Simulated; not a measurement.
# Relaxation around O on the N site in BN

O on the N site in BN, a crystal with space group F4̄3m: charge state −1, in a supercell of 128 atoms. The atoms were relaxed with r²SCAN.

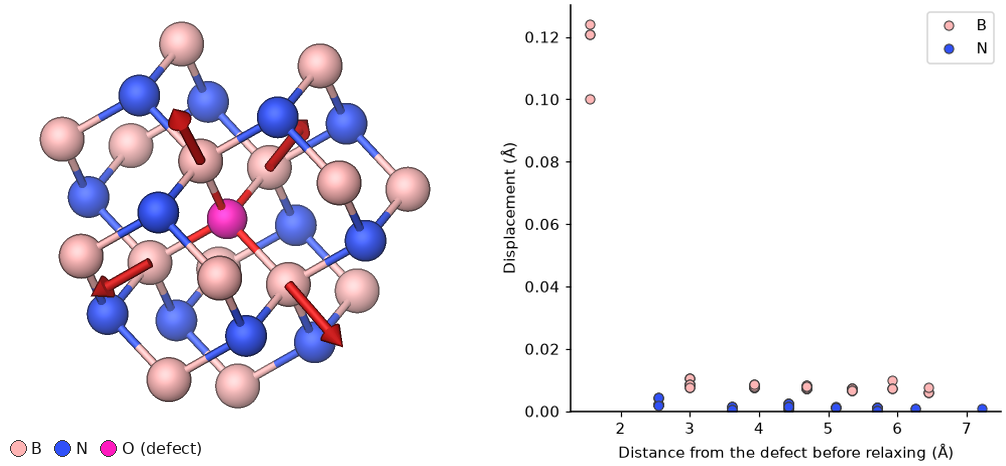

Left: the surroundings of the defect before relaxing, with arrows 12 times as long as the displacements. Right: how far each other atom moves.

The nearest neighbours of the O atom are four B. Their distance from it grows from 1.56 to 1.68 Å on average. The largest displacement of another atom is 0.12 Å; beyond 5.1 Å, half the shortest distance between a defect and its periodic image, no atom moves by more than 0.01 Å.

Measured cost: 1.8 min on 8 threads of Arm Neoverse V2, shared host (relaxation of atoms, r2SCAN, B64N63O, 128 atoms, charge -1, k-mesh 1×1×1, cutoff 500 eV).
